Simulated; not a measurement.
# Single-point calculation, with input and output: BClO

- system: BClO
- method: BLYP/pcseg-1, RKS, dispersion D3(BJ)

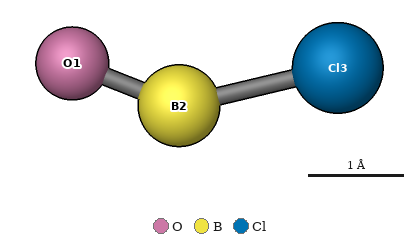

Fig. 1: The structure as given in the input (ball-and-stick view, seen on its broad side; atoms are numbered from 1 in the order of the input). Bond lengths as drawn: B–Cl 1.72 Å and B–O 1.21 Å.

Input file:
```yaml
crystal:
  periodic: [false, false, false]
  atoms:
    - {symbol: O, position_ang: [1.876870, -0.342440, 1.313380]}
    - {symbol: B, position_ang: [0.879550, 0.260730, 0.979870]}
    - {symbol: Cl, position_ang: [-0.119610, 1.625290, 1.302090]}
basis:
  gaussian:
    orbitals: pcseg-1.json
    ghost_atoms: [{symbol: N, position_ang: [0.048910, -0.568800, -0.277640]}, {symbol: N, position_ang: [-0.738420, 0.246050, -1.141170]}, {symbol: H, position_ang: [-0.480520, -1.268840, 0.244780]}, {symbol: H, position_ang: [0.778560, -1.038290, -0.813950]}, {symbol: H, position_ang: [-1.608520, -0.210330, -1.403100]}, {symbol: H, position_ang: [-0.956800, 1.109310, -0.640530]}]
magnetization:
  spin_polarized: false
  initial_magnetization: 0
hamiltonian:
  xc: {name: BLYP}
  dispersion: d3bj
```

Launched with:
```bash
dft run run.yaml --threads 1 --pin off --max-ram 2610MiB --events-out events.jsonl --progress --plain --runs-dir runs
```

Log:
```
Functional definition: BLYP
  name "BLYP"
  parameter beta = 0.0042
  parameter a = 0.04918
  parameter b = 0.132
  parameter c = 0.2533
  parameter d = 0.349
  exchange = b88_x(beta = beta)
  correlation = lyp_c(a = a, b = b, c = c, d = d)
867 factors; their error is unknown
mean field evaluation 1: about -15238.3767 eV, gradient 6.5e1 eV
mean field evaluation 2: about -15133.1251 eV, gradient 2.0e2 eV
mean field evaluation 4: about -15246.0063 eV, gradient 1.2e1 eV
mean field evaluation 8: about -15246.3974 eV, gradient 1.5e-1 eV
mean field evaluation 16: about -15246.3681 eV, gradient 3.3e-5 eV
mean field -15246.36806428 eV, -560.2936920029 hartree, gradient 3.3e-5 eV, S^2 0.000000; 0 other end points of the search recorded, 0 dependent functions left out
reference -15246.36833211 eV, -560.2937018453 hartree; 15, 15 occupied and 79, 79 virtual orbitals, 867 factors
Total energy: -15246.47037526 eV, -560.2974518622 hartree
```

Key numbers:

```csv
quantity,value
outcome,converged
total energy,−560.297452 hartree
SCF energy,−560.293702 hartree
dispersion energy,−0.003750 hartree
basis functions,94
SCF solution under orbital rotations,stable
hardware,"1 thread of Intel Xeon @ 2.50GHz (Skylake/Cascade Lake), 189 GiB of memory available, shared host"
wall time,3.3 s
peak memory,0.12 GiB
```
